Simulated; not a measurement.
# Convergence of a linear-scaling basis for TiPt3(100)/TiO2(001) interface (64 atoms), part 2 of 3

Wanted: errors and times of a linear-scaling basis for TiPt3(100)/TiO2(001) interface (64 atoms). A setting counts as converged where the r.m.s. difference of forces stays under 1 % of the r.m.s. force.

Kohn-Sham DFT, PBE, PAW (set soft_2), plane waves.

The cell: 20 Ti, 12 Pt and 32 O. The cell is under 6 Å thick along two periodic directions. The host structure and its lattice constant were typed by rule, without a check against the phase diagram. Beside vacuum, support functions can miss their usual error bounds without a warning. The main run has no spin polarisation.

So far. Step 3 (Support functions medium): Forces differ from the reference by 0.71 meV/Å r.m.s., 0.15 % of their size, well within a tolerance of 1 %; the energy by -4.6 meV/atom.

## Step 4: Support functions low

The cell is solved in localised support functions.

This step: Kohn-Sham DFT, PBE, PAW (set soft_2), localised support functions (low).

File input.yaml:

```yaml
crystal:
  lattice:
    - [5.432, 0.0, 0.0]
    - [0.0, 5.432, 0.0]
    - [0.0, 0.0, 37.1855]
  atoms:
    [... the 64 atom lines of step 2 ...]
kpoints:
  mp_grid: { grid: [3, 3, 1] }
hamiltonian:
  xc: pbe
scf:
  occupations: { method: gaussian, width: 0.025 }
  eigensolver: { kind: { support_functions: { accuracy: low } } }
  mixing: { beta: 0.2 }
  max_iter: 150
output:
  forces: true
```

Started as:

```
$ dft run input.yaml --threads 4 --pin off --max-ram 8192MiB --backend cpu --events-out ev --progress --plain --runs-dir out
```

Numbers of over 12 decimals in the logs are rounded to 6 here.

What it wrote:

```text
[...]
Crystal: 64 atoms, lattice volume = 1097.219 Å³
Basis set: ecut = 420 eV, 21385 PW (Γ), exchange–correlation on 80×80×540 points (8 copies of the dense FFT grid, shifted against one another)
Bands: 389, of which v1, the nominal top of the filled ones, is band 324 counted from 1 (323 counted from 0)
Symmetry: 1 space group operations
k-points: 5 of 9 (time reversal used)
[...]
SCF iter   1: F=—  HF=-218559.273593 eV  |F-HF|=—  |Δ(HF+E_count)|=         —  Δρ=1.68e-1  dr2=5.57e2  ethr=1.00e-1
[...]
SCF iter  27: F=-218496.630993 eV  HF=-218496.630999 eV  |F-HF|=6.31e-6  |Δ(HF+E_count)|=   1.42e-3  Δρ=2.57e-5  dr2=9.83e-6  ethr=2.67e-9
SCF 1 converged in 27 iterations: F = -218496.661526 eV  dr2 = 9.83e-6
[...]
SCF converged after 27 iterations
[...]
Free energy (F): -218496.661526 eV
[...]
Internal energy: -218496.654217 eV  (E = F + TS)
E sigma→0 (E₀):  -218496.657872 eV
Entropy (-TS):   -0.007309 eV (-0.114 meV/atom)
Fermi energy:    7.951283 eV
[...]
--- Forces (eV/Å), atoms counted from 1 ---
  atom   1  Ti    -0.06780394     0.02561597    -0.43375247
  atom   2  Pt     0.12975090     0.17609284    -0.47765554
  atom   3  Pt     0.23024308    -0.03356757    -0.42866583
  atom   4  Pt    -0.53864631     0.14836557    -0.88877045
  atom   5  Ti    -0.08578079     0.02889827     1.34974342
  atom   6  Pt     0.48828419    -0.39104977     0.79636966
  atom   7  Pt    -0.89926677    -0.57039551    -0.64945210
  atom   8  Pt     0.74784448     0.20964542    -1.25223606
  atom   9  Ti     0.07881343     0.15294567    -0.40266326
  atom  10  Pt     0.26354343    -0.12810852    -0.07288449
  atom  11  Pt    -0.03195435    -0.13719014    -0.31601908
  atom  12  Pt    -0.21680594     0.06818939    -0.35044763
  atom  13  Ti    -0.10184767    -0.09371130     1.30849809
  atom  14  Pt     0.17044912    -0.27001276     0.12690901
[...]
atom  63  O     -0.50534966    -0.30193358    -0.22718645
  atom  64  O      0.35397089     0.15476543     0.40584084
  max |Σ_I F_I| component: 3.11e-3 eV/Å
--- Band table (eV; the first three rows and the last of 5) ---
[...]
```

Run time: 8.6 min. Hardware: 4 threads of Arm Neoverse N1, shared host; peak memory 3.5 GiB; 33 min of CPU time.

Keys that differ from the reference: support_functions.accuracy = "low", scf.max_iter = 150 and scf.mixing.beta = 0.2.

Forces differ from the reference by 0.80 meV/Å r.m.s., 0.17 % of their size, well within a tolerance of 1 %; the energy by -4.6 meV/atom.

## Step 5: Support functions medium, radius 3.46 Å

The radius confines each support function; a larger one gives more freedom and more work per atom. Besides, the program derives a nominal cutoff of 464 eV for this run, against the reference's 420.

This step: Kohn-Sham DFT, PBE, PAW (set soft_2), localised support functions (medium).

input.yaml, the sections that differ from step 4:

```yaml
scf:
  occupations: { method: gaussian, width: 0.025 }
  eigensolver: { kind: { support_functions: { accuracy: medium, radius: 3.46 } } }
  mixing: { beta: 0.2 }
  max_iter: 150
# crystal, kpoints, hamiltonian, output: as in step 4
```

What it wrote:

```text
[...]
Crystal: 64 atoms, lattice volume = 1097.219 Å³
Basis set: ecut = 464 eV, 24967 PW (Γ), exchange–correlation on 80×80×540 points (8 copies of the dense FFT grid, shifted against one another)
Bands: 389, of which v1, the nominal top of the filled ones, is band 324 counted from 1 (323 counted from 0)
Symmetry: 1 space group operations
k-points: 5 of 9 (time reversal used)
[...]
Eigensolver: Support functions (medium, 30×30×216 points, laid for a spacing of at most 0.183426 Å, radius 3.460000 Å, 13 sites without an atom, 1 species' potentials softened for the grid, 2 wholly corrected for its errors in the mean over positions, 3 with the egg-box correction, energy correction by stochastic trace)
[...]
SCF iter   1: F=—  HF=-218558.739987 eV  |F-HF|=—  |Δ(HF+E_count)|=         —  Δρ=1.68e-1  dr2=5.59e2  ethr=1.00e-1
[...]
SCF iter  32: F=—  HF=-218496.620472 eV  |F-HF|=—  |Δ(HF+E_count)|=   5.01e-7  Δρ=1.12e-5  dr2=1.34e-6  ethr=4.05e-10  κ⁻¹=2.1e-4(r=7)
SCF iter  33: F=-218496.620472 eV  HF=-218496.620472 eV  |F-HF|=2.20e-8  |Δ(HF+E_count)|=   6.10e-7  Δρ=7.94e-6  dr2=6.59e-7  ethr=2.06e-10
SCF 1 converged in 33 iterations: F = -218496.661536 eV  dr2 = 6.59e-7
[...]
SCF converged after 33 iterations
[...]
Free energy (F): -218496.661536 eV
[...]
Internal energy: -218496.654231 eV  (E = F + TS)
E sigma→0 (E₀):  -218496.657883 eV
Entropy (-TS):   -0.007306 eV (-0.114 meV/atom)
Fermi energy:    7.951743 eV
[...]
Σ components = -218496.661536   (vs F -218496.661536, Δ=0.00e0)
--- Forces (eV/Å), atoms counted from 1 ---
  atom   1  Ti    -0.06826827     0.02715500    -0.43570212
  atom   2  Pt     0.12851882     0.17682023    -0.47943268
  atom   3  Pt     0.22943520    -0.03327193    -0.42873407
  atom   4  Pt    -0.53933452     0.14734475    -0.88892738
[...]
atom  64  O      0.35434383     0.15502442     0.40571237
  max |Σ_I F_I| component: 4.40e-3 eV/Å
--- Band table (eV; the first three rows and the last of 5) ---
[...]
```

Elapsed: 8.8 min, on 4 threads; peak memory 3.3 GiB.

Keys that differ from the reference: support_functions.accuracy = "medium", support_functions.radius = 3.46, scf.max_iter = 150 and scf.mixing.beta = 0.2.

Forces differ from the reference by 0.77 meV/Å r.m.s., 0.16 % of their size, well within a tolerance of 1 %; the energy by -4.6 meV/atom.

## Step 6: All settings compared

Each row is set against the plane-wave reference (Kohn-Sham DFT, PBE, PAW (set soft_2), plane waves; r.m.s. force component 0.481 eV/Å). Energies are set beside the reference only for runs with its functional, potentials and electron count. Times are for 4 threads of Arm Neoverse N1, shared host. The reference's time includes the DOS and grids, which some other runs skip.

| run | Δ force, r.m.s. (meV/Å) | share of r.m.s. force (%) | Δ energy (meV/atom) | cycles | time | host memory (GiB) |
| --- | --- | --- | --- | --- | --- | --- |
| reference | - | - | - | 25 | 9.1 min | 4.7 |
| support functions medium | 0.709 | 0.147 | -4.62 | 27 | 8.7 min | 3.5 |
| support functions low | 0.795 | 0.165 | -4.61 | 27 | 8.6 min | 3.5 |
| support functions medium, radius 3.46 Å | 0.772 | 0.160 | -4.61 | 33 | 8.8 min | 3.3 |

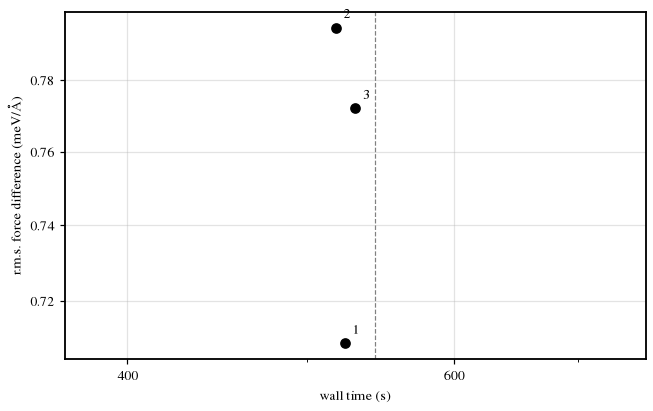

Force difference from the reference against wall time; the dashed line marks the reference's time. Points: 1 support functions medium; 2 support functions low; 3 support functions medium, radius 3.46 Å.

## Step 7: What the reference run shows

With the settings judged, the reference run is read for its physics.

Neighbours are counted within 2.64 Å (O-Ti).

Length of the force by element and coordination:

| element | coordination | atoms | mean length of the force (eV/Å) | spread | least | most |
| --- | --- | --- | --- | --- | --- | --- |
| O | all | 32 | 0.606 | 0.362 | 0.161 | 1.84 |
| O | 2 | 4 | 0.895 | 0.426 | 0.465 | 1.54 |
| O | 3 | 28 | 0.565 | 0.332 | 0.161 | 1.84 |
| Pt | all | 12 | 0.754 | 0.405 | 0.303 | 1.47 |
| Ti | all | 20 | 0.946 | 0.297 | 0.435 | 1.76 |
| Ti | 0 | 4 | 0.884 | 0.448 | 0.435 | 1.35 |
| Ti | 5 | 4 | 0.975 | 0.051 | 0.890 | 1.03 |
| Ti | 6 | 12 | 0.957 | 0.279 | 0.630 | 1.76 |

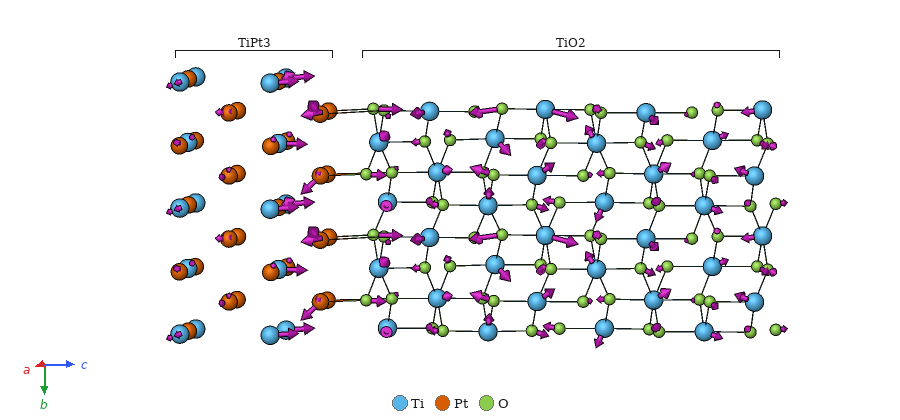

Forces as arrows; the longest in the cell is 1.84 eV/Å. Bonds to atoms that aren't drawn are left out. 1×2×1 cells are drawn. Some periodic images of atoms are drawn too.

Löwdin charges by element and coordination (they lack the spilled electrons, 0.056 e an atom on average):

| element | coordination | atoms | mean charge (e) | spread | least | most |
| --- | --- | --- | --- | --- | --- | --- |
| O | all | 32 | -0.643 | 0.0193 | -0.703 | -0.61 |
| O | 2 | 4 | -0.677 | 0.0221 | -0.703 | -0.652 |
| O | 3 | 28 | -0.638 | 0.0129 | -0.663 | -0.61 |
| Pt | all | 12 | 0.100 | 0.109 | -0.0747 | 0.303 |
| Ti | all | 20 | 1.15 | 0.401 | 0.309 | 1.40 |
| Ti | 0 | 4 | 0.353 | 0.0424 | 0.309 | 0.396 |
| Ti | 5 | 4 | 1.30 | 0.0912 | 1.21 | 1.40 |
| Ti | 6 | 12 | 1.36 | 0.0059 | 1.35 | 1.37 |

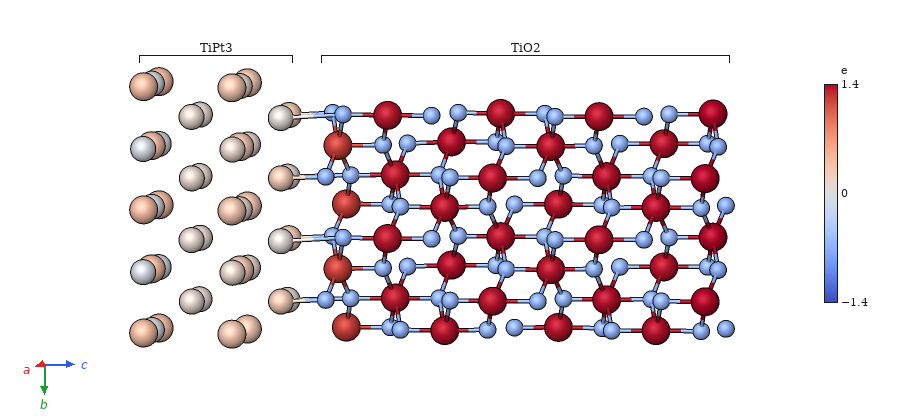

Atoms coloured by Löwdin charge. Bonds to atoms that aren't drawn are left out. 1×2×1 cells are drawn. Some periodic images of atoms are drawn too.

By region:

| region | atoms | mean length of the force (eV/Å) |
| --- | --- | --- |
| TiPt3 | 16 | 0.787 |
| TiO2 | 48 | 0.725 |

Density of states as counts of states in windows of 1 eV (from the Fermi level), total and the larger projections:

| from (eV) | to (eV) | total | TiO2 | TiPt3 | O p | Ti d | Pt d |
| --- | --- | --- | --- | --- | --- | --- | --- |
| -10 | -9 | 0.2 | 0.0 | 0.2 | 0.0 | 0.0 | 0.0 |
| -9 | -8 | 1.6 | 0.0 | 1.6 | 0.0 | 0.0 | 0.1 |
| -8 | -7 | 2.9 | 0.2 | 2.7 | 0.1 | 0.1 | 0.7 |
| -7 | -6 | 37.3 | 24.5 | 12.7 | 17.4 | 6.3 | 8.7 |
| -6 | -5 | 62.9 | 42.4 | 20.1 | 31.0 | 11.1 | 16.6 |
| -5 | -4 | 54.9 | 36.5 | 18.0 | 27.9 | 8.6 | 15.9 |
| -4 | -3 | 59.8 | 38.5 | 20.7 | 32.3 | 6.5 | 18.1 |
| -3 | -2 | 62.0 | 37.6 | 23.7 | 34.4 | 5.0 | 20.3 |
| -2 | -1 | 29.6 | 9.5 | 19.6 | 8.7 | 2.3 | 16.7 |
| -1 | 0 | 15.9 | 2.1 | 13.2 | 1.5 | 3.1 | 9.1 |
| 0 | 1 | 24.5 | 8.1 | 15.6 | 0.7 | 17.5 | 4.4 |

The curve was stored every 0.100 eV, coarse against its broadening of 0.08 eV, so these counts are rough.

Between -26 and -10 eV lie 64 more states.

The stored curve holds about 391 of the 648 electrons; the rest, give or take the few that broadening carries across the Fermi level, lie in deeper levels below its range.

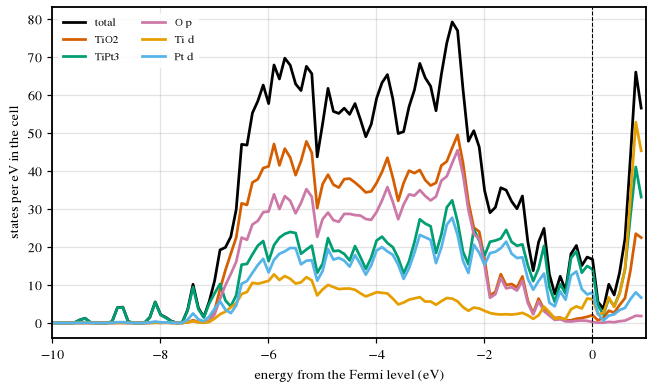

Total and projected density of states, with the broadening of the input.

The levels nearest the highest filled one (over half full), pooled over k-points and spins:

| level less the highest filled one (eV) | occupation |
| --- | --- |
| -0.0878 | 2 |
| -0.0744 | 2 |
| -0.0736 | 2 |
| -0.0431 | 1.99 |
| -0.0094 | 1.51 |
| 0 | 1.13 |
| 0.0101 | 0.684 |
| 0.0446 | 0.018 |
| 0.0575 | 0.002 |
| 0.266 | 0 |
| 0.294 | 0 |
| 0.311 | 0 |

Planar average of the electrostatic potential energy along the normal, with the Fermi level as zero, after a running mean with a triangular window 4 Å wide at its base:

| height (Å) | potential energy (eV) |
| --- | --- |
| 0.0 | 4.94 |
| 1.5 | 4.91 |
| 3.0 | 4.71 |
| 4.5 | 0.28 |
| 5.9 | -9.06 |
| 7.4 | -12.52 |
| 8.9 | -12.25 |
| 10.4 | -11.44 |
| 11.9 | -11.07 |
| 13.4 | -6.31 |
| 14.9 | -4.72 |
| 16.4 | -4.80 |
| 17.8 | -4.67 |
| 19.2 | -4.79 |
| 20.7 | -4.58 |
| 22.2 | -4.23 |
| 23.6 | -4.41 |
| 25.1 | -4.41 |
| 26.6 | -4.32 |
| 28.1 | -4.22 |
| 29.6 | -3.79 |
| 31.1 | -2.67 |
| 32.6 | 2.97 |
| 34.1 | 4.94 |
| 35.5 | 4.96 |
| 37.0 | 4.94 |

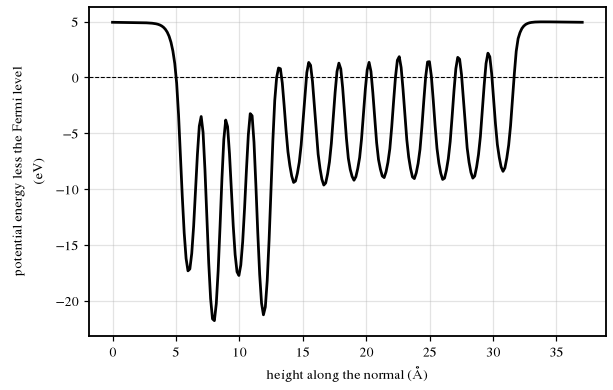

Planar average of the electrostatic potential energy; the dashed line is the Fermi level.

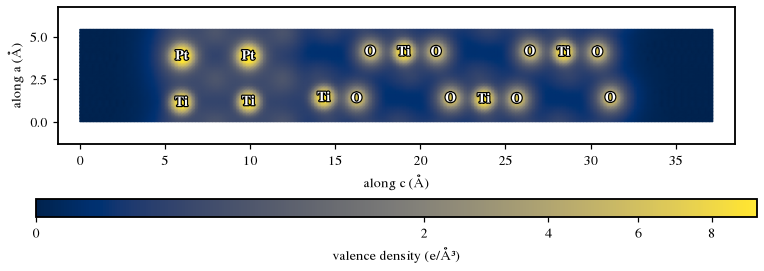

Valence density in the ca plane at fractional y = 0.003, with atoms of Pt and Ti and O within 0.2 Å of it. It is the smooth field of the valence electrons, not physical close to the nuclei. The map starts off the cell's origin, so that atoms lie inside it. The colour scale is stretched toward low values.

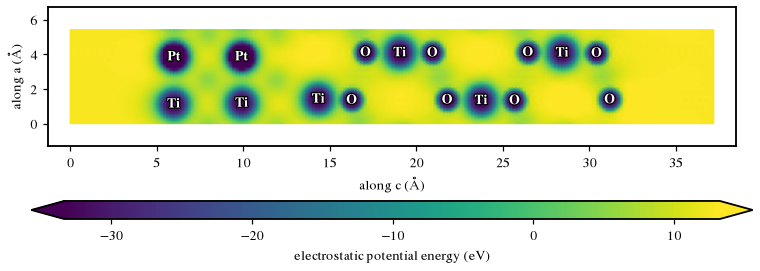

Electrostatic potential energy in the ca plane at fractional y = 0.003, with atoms of Pt and Ti and O within 0.2 Å of it. With pseudopotentials it is smooth inside the atoms' cores, unlike the true potential. The map starts off the cell's origin, so that atoms lie inside it.

Mean Löwdin charges: O -0.64, Pt +0.10, Ti +1.15 e (they miss 0.55 % of the electrons, so they add up to more than the cell's charge). Just under the Fermi level the largest share is Pt d (62 % of the projected weight), just over it Ti d (51 % of the projected weight). The potential stands 4.96 eV above the Fermi level over the upper face and 4.92 eV under the lower one, a reading of the work function, with no dipole correction.

(Part 2 of 3 ends here.)

[Logs are printed without paths, hosts, clocks, repeated set-up lines and the standing remarks that a program may print on its own settings, such as how far it seeks lower states.]

[Hosts, paths, dates, database ids (printed as entryN), source tags and the programs' standing remarks are cut or masked in the printed files.]
